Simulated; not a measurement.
**Run report: Ga₃Bi₂P, single-point calculation**

The run: single-point calculation of Ga₃Bi₂P (I-4m2, 6 atoms in the cell). Method and program: DFT, PBE, plane waves, PAW, no spin polarisation.

The structure was built on a prototype by a generator; it need not be a known phase. The geometry comes from this level: r2SCAN (a point of a series of volumes). It belongs to a series of runs on one base structure; here: volume +12%. Figures and captions count atoms from 1; the log counts them from 0 in places.

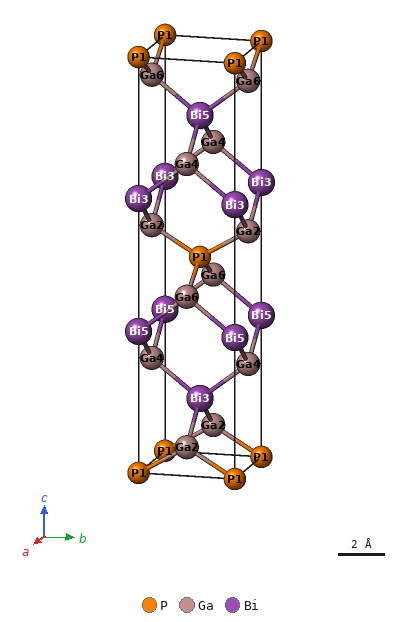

Figure 1. The structure (ball-and-stick view of the cell 2 times as large as that of the calculation, set on its symmetry axes, seen slightly off an axis; atoms are numbered from 1 in the order of the input). An atom can appear more than once, as a periodic image. Near neighbours in the periodic cell (some may lie outside the picture): P has 4 Ga at 2.57 Å; Ga has 2 Bi at 2.80 Å and 2 P at 2.57 Å; Bi has 4 Ga at 2.80 Å; Ga has 4 Bi at 2.80 Å.

The input:
```yaml
crystal:
  lattice:
    - [-2.2146116772, 2.2146116772, 9.4733870939]
    - [2.2146116772, -2.2146116772, 9.4733870939]
    - [2.2146116772, 2.2146116772, -9.4733870939]
  atoms:
    - { symbol: P, position: [0.0, 0.0, 0.0] }
    - { symbol: Ga, position: [0.5690995336, 0.0690995336, 0.5] }
    - { symbol: Bi, position: [0.6597547336, 0.6597547336, 0.0] }
    - { symbol: Ga, position: [0.25, 0.75, 0.5] }
    - { symbol: Bi, position: [0.3402452664, 0.3402452664, 0.0] }
    - { symbol: Ga, position: [0.9309004664, 0.4309004664, 0.5] }
kpoints:
  mp_grid: { grid: [4, 4, 4] }
hamiltonian:
  xc: pbe
scf:
  occupations: { method: fermi_dirac, width: 0.02 }
  n_extra_bands: 5
output:
  forces: true
  stress: true
  eigenvalues: true
basis:
  ecutwfc: 260
```

Run on 2 threads of Arm Neoverse V1, 24 GiB of memory available, shared host.

Command:
```bash
dft run input.yaml --threads 2 --pin off --max-ram 3686MiB --backend cpu --events-out ev --progress --plain --runs-dir out
```

Log:
```
Warning: basis.ecutwfc = 260 eV is below the records' recommended 420 eV, and the density's cutoff is lower with it unless basis.ecutrho_ratio is high enough to keep the records' density cutoff: compare with a run at a higher cutoff
basis.fft_grid_basis auto: the FFT boxes are laid along the combinations [[1, 0, 1], [0, 1, 1], [0, 0, 1]] of the cell's own vectors, 4.429, 4.429 and 9.978 Å long. The dense box has 24×24×54 points. Along the cell's own vectors, as sized, it would have 54×54×54, 5.06 times as many. Of the 8 symmetry operations that the crystal satisfies within crystal.symmetry.tolerance (time reversal apart; of a slab, those that keep its plane) the dense box along the cell's own vectors carries 8, and the one as laid loses 6 of those. basis.fft_grid_basis: typed keeps the cell's own vectors: state it where this run's energies or levels are differenced outside the engine with another run's, or held beside a run that keeps those vectors.
scf.n_extra_bands = 5 over 37 filled bands (N_el = 74.0): the run solves 42 bands
Engine: dft, aarch64-unknown-linux-gnu
Pseudopotentials: kind: paw
Pseudopotential: P, paw, valence charge 5, recommended cutoff 420 eV (normal), P.paw
Pseudopotential: Ga, paw, valence charge 13, recommended cutoff 420 eV (normal), Ga.paw
Pseudopotential: Bi, paw, valence charge 15, recommended cutoff 420 eV (normal), Bi.paw
Functional definition: PBE
  parameter kappa = 0.804
  parameter beta = 0.06672455060314922
  exchange = pbe_x(kappa = kappa, mu = beta*pi^2/3)
  correlation = pbe_c(beta = beta)
Crystal: 6 atoms, lattice volume = 185.849 Å³
Basis set: ecut = 260 eV, 1761 PW (Γ), FFT grids on a1+a3, a2+a3, a3, exchange–correlation on 48×48×108 points (8 copies of the dense FFT grid, shifted against one another)
Bands: 42, of which v1, the nominal top of the filled ones, is band 37 counted from 1 (36 counted from 0)
Symmetry: 8 space group operations
Space group: I-4m2 (ITA 119), of the structure as read, at distance tolerance 5.7e-5 Å
k-points: 13 of 64 (time reversal used)
Non-local potential: P, projectors of the file, l = 0: 2, l = 1: 2, l = 2: 2
Non-local potential: Ga, projectors of the file, l = 0: 2, l = 1: 2, l = 2: 3, l = 3: 1
Non-local potential: Bi, projectors of the file, l = 0: 2, l = 1: 2, l = 2: 2, l = 3: 2
PAW form: soft (Blöchl's): semilocal exchange-correlation on the pseudo side does not see the compensation charge
PAW one-centre angular grid: P, 110 points (default); XC on 64 Gauss nodes
PAW one-centre angular grid: Ga, 590 points (default); XC on 64 Gauss nodes
PAW one-centre angular grid: Bi, 590 points (default); XC on 64 Gauss nodes
Initial density: superposition of atomic densities (neutral atoms: chi_scale 0, normalization atom), corrected by the library's trained network
Initial wavefunctions: pseudopotential atomic-orbital guess
Functional: x = pbe(κ = 0.804, μ = 0.2195149727645171), c = pbe(β = 0.06672455060314922)
SCF iter   1: F=—  HF=-36894.088311 eV  |F-HF|=—  |Δ(HF+E_count)|=         —  Δρ=7.54e-3  dr2=6.00e-2  ethr=1.77e-3  ⟨swp⟩=7.2  Hψ=2065  notcnv=0
preconditioner: auto → LDOS  [insulator: Δε(μ)=0.214 eV  Ē_g=15.735 eV  σ=0.020 eV  W_gap=0.72  n_scr=42 (ndim 8)  ℏωp=23.4 eV  f_vac=0.093  D(μ)=3.50/eV (n_scr^D=20)  ε∞_Penn≈3.2  β→1.0]
SCF iter   2: F=—  HF=-36894.166716 eV  |F-HF|=—  |Δ(HF+E_count)|=   7.84e-2  Δρ=1.85e-2  dr2=3.68e-1  ethr=8.10e-5  ⟨swp⟩=3.7  Hψ=1608  notcnv=0  defer=8
SCF iter   3: F=—  HF=-36893.812311 eV  |F-HF|=—  |Δ(HF+E_count)|=   3.54e-1  Δρ=1.27e-3  dr2=3.94e-3  ethr=8.10e-5  ⟨swp⟩=3.5  Hψ=1149  notcnv=0  defer=8
SCF iter   4: F=—  HF=-36893.807232 eV  |F-HF|=—  |Δ(HF+E_count)|=   5.08e-3  Δρ=3.52e-4  dr2=3.54e-4  ethr=5.32e-6  ⟨swp⟩=2.2  Hψ=948  notcnv=0  defer=8
SCF iter   5: F=—  HF=-36893.807116 eV  |F-HF|=—  |Δ(HF+E_count)|=   1.17e-4  Δρ=1.00e-4  dr2=1.99e-5  ethr=4.78e-7  ⟨swp⟩=2.0  Hψ=1017  notcnv=0  defer=8
SCF iter   6: F=—  HF=-36893.807135 eV  |F-HF|=—  |Δ(HF+E_count)|=   1.92e-5  Δρ=3.93e-5  dr2=4.50e-6  ethr=2.69e-8  ⟨swp⟩=3.0  Hψ=1069  notcnv=0  defer=8
SCF iter   7: F=—  HF=-36893.807135 eV  |F-HF|=—  |Δ(HF+E_count)|=   1.64e-7  Δρ=1.26e-5  dr2=4.11e-7  ethr=6.08e-9  ⟨swp⟩=2.1  Hψ=790  notcnv=0  defer=8
SCF iter   8: F=-36893.807135 eV  HF=-36893.807135 eV  |F-HF|=3.39e-8  |Δ(HF+E_count)|=   3.32e-8  Δρ=4.19e-6  dr2=3.06e-8  ethr=1.35e-10  ⟨swp⟩=9.2  Hψ=2540  notcnv=0
SCF 1 converged in 8 iterations: F = -36893.807135 eV  dr2 = 3.06e-8
  greatest PAW one-centre occupation: 0.995 electrons in one spin orbital (limit 2), on the Bi atom at site 4 (counted from 0), in its partial waves of l = 2
```

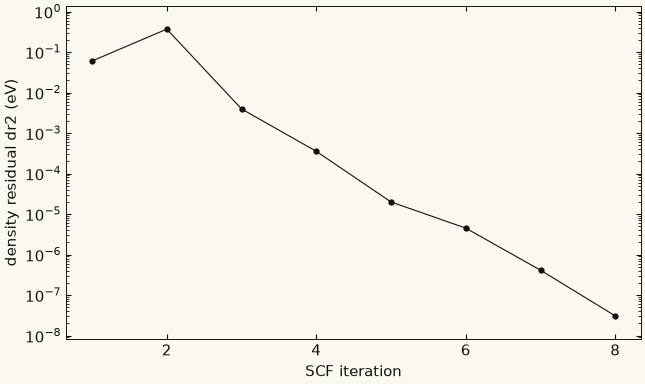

Figure 2. Convergence of the self-consistent field: density residual dr2 against the SCF iteration. The residual comes down, with one marked jump up, by a factor of about 6, at step 2.

```
SCF converged after 8 iterations
Free energy (F): -36893.807135 eV
Harris-Foulkes:  -36893.807135 eV  (|F-HF|=3.39e-8)
Internal energy: -36893.802942 eV  (E = F + TS)
E sigma→0 (E₀):  -36893.805039 eV
Entropy (-TS):   -0.004193 eV (-0.699 meV/atom)
Fermi energy:    6.374337 eV
--- Per-component energies (eV) ---
  E_band       = -563.247926
  E_kinetic    = 1024.565322
  E_local      = -10364.295752  (includes V_loc(G=0)·N_el)
  E_nonlocal   = 2448.867536
  E_hartree    = 4364.491842
  E_xc         = -566.362258
  E_vxc        = -516.360902  (∫ρ·V_xc dr)
  E_paw        = -27893.205180  (= ΣΔE_a)
  E_vpaw       = -1884.940107  (= ΣTr[D̂ρ^β])
  E_aug_tail   = -0.066751  (compensation charges beyond the density's cutoff)
  E_ewald      = -5907.797701
  E_smearing   = -0.004193  (= −TS)
  E_closure    = -0.000000  (closes the sum)
  Σ components = -36893.807135   (vs F -36893.807135, Δ=0.00e0)
--- Forces (eV/Å), atoms counted from 1 ---
  atom   1  P      0.00000000     0.00000000     0.00000000
  atom   2  Ga    -0.00000000     0.00000000    -0.16882395
  atom   3  Bi     0.00000000     0.00000000     0.02556575
  atom   4  Ga    -0.00000000     0.00000000     0.00000000
  atom   5  Bi     0.00000000     0.00000000    -0.02556575
  atom   6  Ga    -0.00000000     0.00000000     0.16882395
  max |Σ_I F_I| component: 1.73e-17 eV/Å
--- Stress (GPa, compression-positive) ---
       -1.918365       0.000000       0.000000
        0.000000      -1.918365       0.000000
        0.000000       0.000000      -2.391180
  P = ⅓ Tr σ = -2.0760 GPa (-20.760 kbar)
--- Band table (eV; the first three rows and the last of 13) ---
  k-point 0: bands = ["-16.1244", "-16.1244", "-16.1119", "-16.1099", "-16.1029", "-16.1029", "-16.1027", "-16.0847", "-16.0586", "-16.0441", "-9.2782", "-9.2621", "-9.2621", "-9.2578", "-9.2386", "-9.2386", "-9.2316", "-9.2188", "-9.1880", "-9.1835", "-9.1722", "-9.1515", "-9.1515", "-9.1269", "-9.1091", "-5.3513", "-4.4964", "-4.0185", "1.0071", "1.1006", "3.8774", "3.8774", "4.7725", "5.0562", "5.0562", "6.2439", "6.5895", "6.5895", "7.0823", "7.7892", "8.3760", "8.5216"]
  k-point 1: bands = ["-16.1154", "-16.1127", "-16.1059", "-16.1028", "-16.0955", "-16.0929", "-16.0856", "-16.0820", "-16.0724", "-16.0674", "-9.2684", "-9.2672", "-9.2631", "-9.2399", "-9.2392", "-9.2284", "-9.2154", "-9.2090", "-9.2071", "-9.2013", "-9.1594", "-9.1575", "-9.1392", "-9.1358", "-9.1229", "-4.7278", "-4.1819", "-3.7210", "0.5137", "0.5214", "1.9260", "3.1412", "3.5207", "4.7387", "4.7949", "4.9677", "5.2364", "7.7894", "8.1732", "8.1908", "8.7954", "9.9877"]
  k-point 2: bands = ["-16.1171", "-16.1112", "-16.1102", "-16.0995", "-16.0950", "-16.0935", "-16.0861", "-16.0845", "-16.0843", "-16.0763", "-9.2829", "-9.2750", "-9.2597", "-9.2497", "-9.2495", "-9.2233", "-9.2220", "-9.2169", "-9.2154", "-9.2105", "-9.1642", "-9.1581", "-9.1528", "-9.1463", "-9.1356", "-3.8766", "-3.8582", "-3.3379", "-0.0048", "0.0306", "0.2980", "3.6301", "3.6705", "3.6749", "3.8498", "4.1901", "4.3015", "7.5074", "7.5746", "8.7218", "8.9576", "9.0121"]
  k-point 12: bands = ["-16.1123", "-16.1123", "-16.1047", "-16.1030", "-16.1019", "-16.1019", "-16.0908", "-16.0867", "-16.0586", "-16.0583", "-9.2703", "-9.2502", "-9.2502", "-9.2396", "-9.2289", "-9.2289", "-9.2171", "-9.2171", "-9.1934", "-9.1929", "-9.1645", "-9.1438", "-9.1438", "-9.1238", "-9.1202", "-5.1370", "-4.9807", "-3.6552", "0.0863", "2.9118", "3.1538", "3.8148", "3.8148", "5.4618", "5.4618", "6.0402", "6.0402", "6.9193", "7.6684", "7.8538", "8.1225", "8.7002"]
```

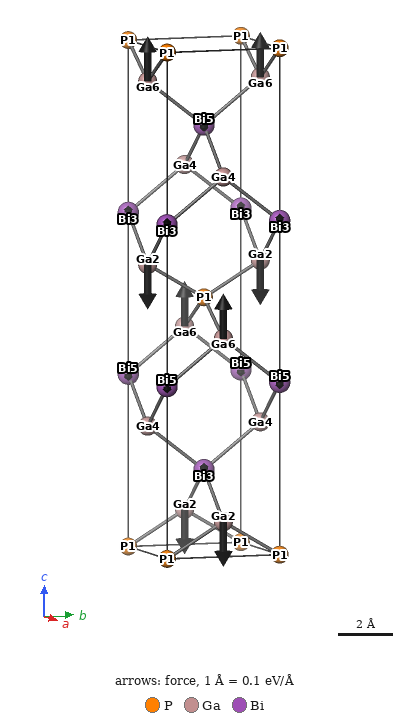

Figure 3. Forces on the atoms as black arrows (ball-and-stick view of the cell 2 times as large as that of the calculation, set on its symmetry axes, seen slightly off an axis; atoms are numbered from 1 in the order of the input). The largest act on Ga2, Ga6 (0.17 eV/Å). 

Results in brief:

| quantity | value |
| --- | --- |
| outcome | converged |
| space group (tolerance 0.01 Å) | I-4m2 (119) |
| electrons treated | 74 |
| free energy | −36893.8071 eV |
| Fermi energy | 6.374 eV |
| band gap | none (metallic) |
| pressure | −2.08 GPa |
| largest force (length of the vector) | 0.169 eV/Å |
| wall time | 2.9 s (CPU time 5.6 s) |
| peak memory | 0.32 GiB |

Warnings of the run: the cutoff is below the recommended one. Spin–orbit coupling is left out, which matters for Bi. The k-point mesh is coarse for a cell of this size, so the results may not be converged.
